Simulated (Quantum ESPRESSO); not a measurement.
# Energy and gap at +3 % biaxial strain: 1T-ZnF2, 1 layer

How the rows were computed: Quantum ESPRESSO 7.5 driven by ASE, PBE, GBRV ultrasoft, ESM (bc1); atomic heights clamped; cell area 8.736 Å² at zero strain.

```tsv
strain (%)	energy (meV a cell)	gap on the mesh (eV)
−3	71.46	4.699
−1.5	19.00	4.617
0	0.00	4.534
+1.5	10.70	4.451
```

**Question.** What are energy and gap at +3 %, and how stiff is the sheet?

**Worked estimate.** About zero, E'' = (19.00 + 10.70 − 2 × 0.00)/1.5² = 13.20 meV per %² and E' = (10.70 − 19.00)/3 = −2.77 meV per %. With E = A K ε², where K = (C11 + C22)/2 + C12 (C11 + C12 for a hexagonal sheet), K = 13.20 × 10/(2 × 8.736) × 16.02 = 121 N/m. The parabola gives E(+3 %) = 0.00 + 3 × (−2.77) + 4.5 × 13.20 = 51.1 meV. Continuing the last slope, the gap is 2 × 4.451 − 4.534 = 4.368 eV.

**Check.** E = 47.6 meV and the gap 4.357 eV. The parabola misses by +3.5 meV, too high, since bonds soften under tension. The gap's line misses by +0.011 eV.

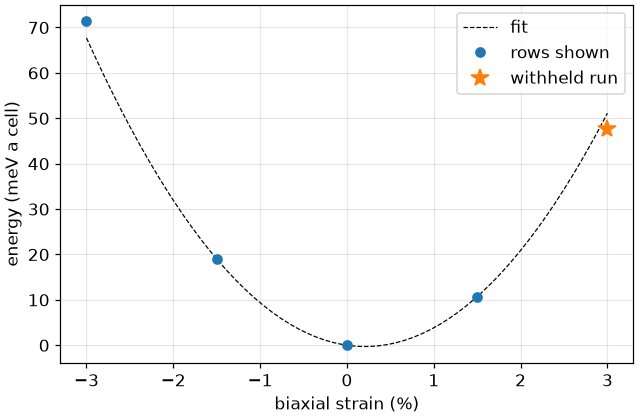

The rows shown, the fit and the withheld run.

Caveats: Clamped heights stiffen sheets with several planes. Semilocal gap, no spin-orbit coupling.

The run (Quantum ESPRESSO, whole script of 5 runs, PBE, ZnF2, k-mesh 18×18×1, cutoff 40 Ry) took 4.7 min on 2 MPI ranks of Arm Neoverse V2, shared host.

[Logs are printed without paths, hosts, clocks, repeated set-up lines and the standing remarks that a program may print on its own settings, such as how far it seeks lower states.]
